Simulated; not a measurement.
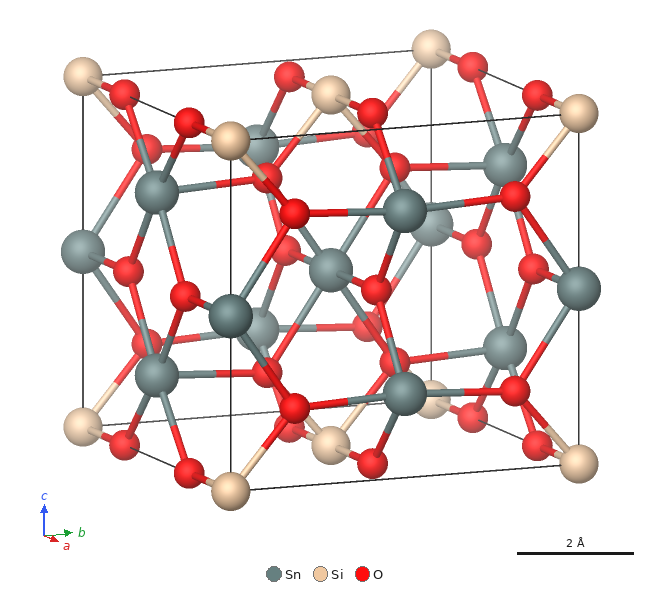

Crystal structure, ball-and-stick style, seen slightly off an axis. The conventional unit cell is outlined; an atom on or near a face, edge or corner is repeated at each equivalent position.

SiSn3O8, space group Cmmm (No. 65), a = 6.514 Å, b = 6.529 Å, c = 6.155 Å, α = 90.00°, β = 90.00°, γ = 90.00°. Origin of the cell: a structure type filled with these elements by a generator (whether the compound takes this form wasn't checked). Earlier steps of the study may have refined or changed the cell and positions. It was run through an electronic-structure code as a DFT input.

This one geometry was computed with an electronic-structure code (DFT, plane waves, PAW) at five levels of theory: PBE0, HSE06, PBE, r2SCAN and PBE with spin-orbit coupling. It was relaxed beforehand with r2SCAN.

Q: Which level gives the highest pressure at this volume, and what does that say about its equilibrium volume?

A: Highest: PBE (8.2 GPa) and PBE with spin-orbit coupling (8.1 GPa), which points to the largest equilibrium volume. Lowest, with the smallest volume: PBE0 (-1.7 GPa) and HSE06 (-1.6 GPa). Levels within 0.5 GPa of each other can't be told apart.

Q: How does the band gap change with the level of theory?

A: PBE: a gap of 1.43 eV, direct; PBE with spin-orbit coupling: a gap of 1.44 eV, direct; r2SCAN: a gap of 2.11 eV, direct; HSE06: a gap of 3.21 eV, direct; PBE0: a gap of 3.94 eV, direct.

Q: Collect the results in a table.

A:
| level | cutoff (eV) | k-mesh of the run's cell | gap (eV) | pressure (GPa) |
| --- | --- | --- | --- | --- |
| PBE0 | 420 | 4×4×2 | 3.94 | -1.7 |
| HSE06 | 420 | 4×4×2 | 3.21 | -1.6 |
| PBE | 420 | 6×6×4 | 1.43 | 8.2 |
| r2SCAN | 500 | 6×6×4 | 2.11 | 0.0 |
| PBE with spin-orbit coupling | 420 | 6×6×4 | 1.44 | 8.1 |

Gaps are taken on the k-mesh, the band path or extra points of each run.

Timing: 5 timed runs behind this (inputs of 12 atoms) needed 31 s to 1.9 min of wall time each (median 38 s), on one NVIDIA H100 GPU, with 2 threads of AMD EPYC 7R13 (Zen 3). Among them: r2SCAN single point, 31 s; PBE band structure, 37 s; PBE0 single point, 1.7 min; HSE06 single point, 1.9 min. The times give a sense of scale, and aren't a controlled comparison. The hosts were shared, so the times are rough. The program was a development build.
